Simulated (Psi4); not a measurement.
## Energy and gradient calculation, with input and output: C$_{3}$H$_{2}$O (part 1 of 2)

The run: energy and gradient calculation of C$_{3}$H$_{2}$O (2-cyclopropen-1-one), multiplicity 3. Method and program: TPSSh/def2-SVPD, UKS (Psi4 1.11).

The geometry is that of the parent species in another charge or spin state. The geometry comes from this level: PBE0-D4/def2-TZVP.

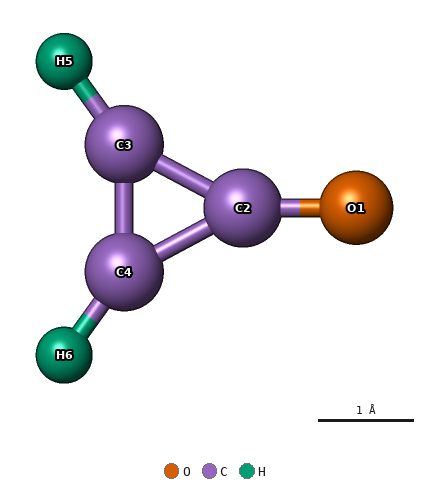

**Figure 1.** The input geometry (ball-and-stick view, seen on its broad side; atoms are numbered from 1 in the order of the input).

## The input (input.json)
```
{
 "schema_name": "qcschema_input",
 "schema_version": 1,
 "molecule": {
  "schema_name": "qcschema_molecule",
  "schema_version": 2,
  "symbols": ["O", "C", "C", "C", "H", "H"],
  "geometry": [-0.03667958, -3.51632678, 1.60968761, -0.01523119, -1.46062601, 0.6686229, 1.11323766, 0.43348428, -0.8735637, -1.09868677, 0.96357135, 0.23404258, 2.57327786, 1.17769622, -2.09857866, -2.53589908, 2.40220095, 0.45982706],
  "molecular_charge": 0,
  "molecular_multiplicity": 3,
  "fix_symmetry": "c1"
 },
 "driver": "gradient",
 "model": {
  "method": "tpssh",
  "basis": "def2-SVPD"
 },
 "keywords": {
  "reference": "uks",
  "puream": true,
  "e_convergence": 1e-09,
  "d_convergence": 1e-08,
  "scf_type": "pk",
  "dft_radial_points": 99,
  "dft_spherical_points": 590,
  "maxiter": 100,
  "scf_properties": ["MAYER_INDICES", "MULLIKEN_CHARGES", "LOWDIN_CHARGES"]
 }
}
```

Command:
```bash
psi4 --qcschema input.json -n 1 --memory 2200MB
```

## Log
```
Psi4 1.11 release

gradient() will perform analytic gradient computation.

   => Loading Basis Set <=

    Name: DEF2-SVPD
    Role: ORBITAL
    Keyword: BASIS

         ---------------------------------------------------------
                                   SCF
                              UKS Reference
                        1 Threads,   2098 MiB Core
         ---------------------------------------------------------

  ==> Geometry <==

    Molecular point group: c1
    Full point group: C1

    Geometry (in Bohr), charge = 0, multiplicity = 3:

       Center              X                  Y                   Z               Mass
    ------------   -----------------  -----------------  -----------------  -----------------
         O           -0.026363467153    -2.527663145167     1.157100926172    15.994914619570
         C           -0.004915077153    -0.471962375167     0.216036216172    12.000000000000
         C            1.123553772847     1.422147914833    -1.326150383828    12.000000000000
         C           -1.088370657153     1.952234984833    -0.218544103828    12.000000000000
         H            2.583593972847     2.166359854833    -2.551165343828     1.007825032230
         H           -2.525582967153     3.390864584833     0.007240376172     1.007825032230

  Running in c1 symmetry.

  Rotational constants: A =      1.08253  B =      0.26366  C =      0.21202 [cm^-1]
  Rotational constants: A =  32453.39773  B =   7904.42960  C =   6356.27869 [MHz]
  Nuclear repulsion =   96.039462989063168

  Charge       = 0
  Multiplicity = 3
  Electrons    = 28
  Nalpha       = 15
  Nbeta        = 13

  ==> Algorithm <==

  SCF Algorithm Type is PK.
  DIIS enabled.
  MOM disabled.
  Fractional occupation disabled.
  Guess Type is SAD.
  Energy threshold   = 1.00e-09
  Density threshold  = 1.00e-08
  Integral threshold = 1.00e-12

  ==> Primary Basis <==

  Basis Set: DEF2-SVPD
    Blend: DEF2-SVPD
    Number of shells: 41
    Number of basis functions: 99
    Number of Cartesian functions: 107
    Spherical Harmonics?: true
    Max angular momentum: 2

  ==> DFT Potential <==

   => LibXC <=

    Version 7.1.2

   => Composite Functional: TPSSH <=

    TPSSh Hyb-GGA Exchange-Correlation Functional

    Deriv               =              1
    GGA                 =           TRUE
    Meta                =           TRUE

    Exchange Hybrid     =           TRUE
    MP2 Hybrid          =          FALSE

   => Exchange Functionals <=

    0.9000   Tao, Perdew, Staroverov & Scuseria

   => Exact (HF) Exchange <=

    0.1000               HF

   => Correlation Functionals <=

    1.0000   Tao, Perdew, Staroverov & Scuseria

   => LibXC Density Thresholds  <==

    XC_HYB_MGGA_XC_TPSSH:  1.00E-15

   => Molecular Quadrature <=

    Radial Scheme          =       TREUTLER
    Pruning Scheme         =           NONE
    Nuclear Scheme         =       TREUTLER

    Blocking Scheme        =         OCTREE
    BS radius alpha        =              1
    Pruning alpha          =              1
    Radial Points          =             99
    Spherical Points       =            590
    Total Points           =         336976
    Total Blocks           =           2450
    Max Points             =            256
    Max Functions          =             99
    Weights Tolerance      =       1.00E-15

  ==> Integral Setup <==

  Using in-core PK algorithm.
   Calculation information:
      Number of atoms:                   6
      Number of AO shells:              41
      Number of primitives:             69
      Number of atomic orbitals:       107
      Number of basis functions:        99

      Integral cutoff                 1.00e-12
      Number of threads:                 1

  Performing in-core PK
  Using 24507450 doubles for integral storage.
  We computed 367185 shell quartets total.
  Whereas there are 371091 unique shell quartets.

  ==> DiskJK: Disk-Based J/K Matrices <==

    J tasked:                  Yes
    K tasked:                  Yes
    wK tasked:                  No
    Memory [MiB]:              732
    Schwarz Cutoff:          1E-12

  Cached 33.3% of DFT collocation blocks in 0.726 [GiB].

  Minimum eigenvalue in the overlap matrix is 1.0443152235E-04.
  Reciprocal condition number of the overlap matrix is 1.2031607858E-05.
    Using symmetric orthogonalization.

  ==> Pre-Iterations <==

  SCF Guess: Superposition of Atomic Densities via on-the-fly atomic UHF (no occupation information).

   -------------------------
    Irrep   Nso     Nmo
   -------------------------
     A         99      99
   -------------------------
    Total      99      99
   -------------------------

  ==> Iterations <==

                        Total Energy        Delta E     RMS |[F,P]|

   @UKS iter SAD:  -190.26330449379043   -1.90263e+02   0.00000e+00
   @UKS iter   1:  -190.16248660798095    1.00818e-01   6.54149e-03 DIIS/ADIIS
   @UKS iter   2:  -189.66487450363473    4.97612e-01   9.93186e-03 DIIS/ADIIS
   @UKS iter   3:  -190.27651755214282   -6.11643e-01   4.88262e-03 DIIS/ADIIS
   @UKS iter   4:  -190.38536102308021   -1.08843e-01   1.06968e-03 DIIS/ADIIS
   @UKS iter   5:  -190.38876493726977   -3.40391e-03   5.65845e-04 DIIS/ADIIS
   @UKS iter   6:  -190.39037616941005   -1.61123e-03   1.22317e-04 DIIS/ADIIS
   @UKS iter   7:  -190.39045805346024   -8.18841e-05   2.02375e-05 DIIS
   @UKS iter   8:  -190.39046402394482   -5.97048e-06   6.28686e-06 DIIS
   @UKS iter   9:  -190.39046468490798   -6.60963e-07   1.27467e-06 DIIS
   @UKS iter  10:  -190.39046470293829   -1.80303e-08   4.16321e-07 DIIS
   @UKS iter  11:  -190.39046470383803   -8.99746e-10   1.25887e-07 DIIS
   @UKS iter  12:  -190.39046470389437   -5.63318e-11   8.75823e-08 DIIS
   @UKS iter  13:  -190.39046470393623   -4.18652e-11   2.02514e-08 DIIS
   @UKS iter  14:  -190.39046470393896   -2.72848e-12   3.07910e-09 DIIS
  Energy and wave function converged.

  ==> Post-Iterations <==

   Electrons on quadrature grid:
      Nalpha   =   15.0000000250 ; deviation = 2.495e-08
      Nbeta    =   13.0000000242 ; deviation = 2.417e-08
      Ntotal   =   28.0000000491 ; deviation = 4.912e-08

   @Spin Contamination Metric:   1.884592638E-02
   @S^2 Expected:                2.000000000E+00
   @S^2 Observed:                2.018845926E+00
   @S   Expected:                1.000000000E+00
   @S   Observed:                1.000000000E+00

    Orbital Energies [Eh]
    ---------------------

    Alpha Occupied:

       1A    -19.170183     2A    -10.272281     3A    -10.160874
       4A    -10.160142     5A     -1.104510     6A     -0.906196
       7A     -0.587163     8A     -0.562149     9A     -0.521156
      10A     -0.479483    11A     -0.465873    12A     -0.380415
      13A     -0.340553    14A     -0.310166    15A     -0.104015

    Alpha Virtual:

      16A     -0.016749    17A      0.027101    18A      0.039691
      19A      0.047619    20A      0.095529    21A      0.097753
      22A      0.097849    23A      0.118481    24A      0.155881
      25A      0.163014    26A      0.183005    27A      0.207185
      28A      0.207353    29A      0.224827    30A      0.249627
      31A      0.264592    32A      0.274454    33A      0.291301
      34A      0.296373    35A      0.322382    36A      0.337766
      37A      0.358313    38A      0.358726    39A      0.381638
      40A      0.413161    41A      0.429054    42A      0.436477
      43A      0.442326    44A      0.452971    45A      0.464736
      46A      0.504401    47A      0.509302    48A      0.517156
      49A      0.587499    50A      0.594223    51A      0.607588
      52A      0.660522    53A      0.664385    54A      0.680401
      55A      0.725094    56A      0.739244    57A      0.813987
      58A      0.825296    59A      0.897708    60A      0.906917
      61A      0.921363    62A      0.950449    63A      1.000874
      64A      1.024168    65A      1.093543    66A      1.110891
      67A      1.120049    68A      1.221097    69A      1.317087
      70A      1.350593    71A      1.421731    72A      1.431764
      73A      1.491794    74A      1.537134    75A      1.544867
      76A      1.629145    77A      1.639547    78A      1.768881
      79A      1.797245    80A      1.798790    81A      1.906102
      82A      1.991740    83A      2.059269    84A      2.133037
      85A      2.168170    86A      2.233446    87A      2.268693
      88A      2.341946    89A      2.436338    90A      2.612927
      91A      2.624603    92A      2.785071    93A      2.788183
      94A      2.910150    95A      3.179976    96A      3.227150
      97A      3.396607    98A      3.640852    99A      3.825598

    Beta Occupied:

       1A    -19.154548     2A    -10.273731     3A    -10.147880
       4A    -10.147086     5A     -1.078641     6A     -0.880785
       7A     -0.549139     8A     -0.542202     9A     -0.504885
      10A     -0.454914    11A     -0.425887    12A     -0.363165
      13A     -0.295311

    Beta Virtual:

      14A     -0.207947    15A     -0.005005    16A     -0.000491
      17A      0.034196    18A      0.048784    19A      0.058364
      20A      0.101969    21A      0.103874    22A      0.106292
      23A      0.123561    24A      0.173570    25A      0.176266
      26A      0.195457    27A      0.213431    28A      0.226486
      29A      0.248922    30A      0.274307    31A      0.276905
      32A      0.282514    33A      0.301808    34A      0.307363
      35A      0.332870    36A      0.349788    37A      0.366357
      38A      0.370965    39A      0.386581    40A      0.428489
      41A      0.436071    42A      0.443846    43A      0.451639
      44A      0.456891    45A      0.481506    46A      0.521337
      47A      0.521460    48A      0.525675    49A      0.590563
      50A      0.599303    51A      0.618421    52A      0.672122
      53A      0.688921    54A      0.690865    55A      0.738852
      56A      0.749301    57A      0.827414    58A      0.858219
      59A      0.912952    60A      0.932536    61A      0.955517
      62A      0.961907    63A      1.015985    64A      1.049402
      65A      1.119121    66A      1.128035    67A      1.137561
      68A      1.235756    69A      1.345583    70A      1.384085
      71A      1.442535    72A      1.446114    73A      1.531758
      74A      1.575541    75A      1.585475    76A      1.653530
      77A      1.667387    78A      1.789293    79A      1.831516
      80A      1.836942    81A      1.922902    82A      2.020318
      83A      2.074423    84A      2.181995    85A      2.219193
      86A      2.263385    87A      2.296264    88A      2.388173
      89A      2.465328    90A      2.650720    91A      2.665206
      92A      2.829876    93A      2.834329    94A      2.948811
      95A      3.217968    96A      3.238609    97A      3.444461
      98A      3.701215    99A      3.847142

    Final Occupation by Irrep:
              A
    DOCC [    13 ]
    SOCC [     2 ]
    NA   [    15 ]
    NB   [    13 ]

  @UKS Final Energy:  -190.39046470393896

   => Energetics <=

    Nuclear Repulsion Energy =             96.0394629890631677
    One-Electron Energy =                -446.6944018092860347
    Two-Electron Energy =                 183.3339039013572176
    DFT Exchange-Correlation Energy =     -23.0694297850733179
    Empirical Dispersion Energy =           0.0000000000000000
    VV10 Nonlocal Energy =                  0.0000000000000000
    Total Energy =                       -190.3904647039389602
```

The Psi4 run behind this (6 atoms in its input) took 87 s of wall time on one thread of AMD EPYC 9B14 (Zen 4). The host was shared with other jobs, which can slow a run.
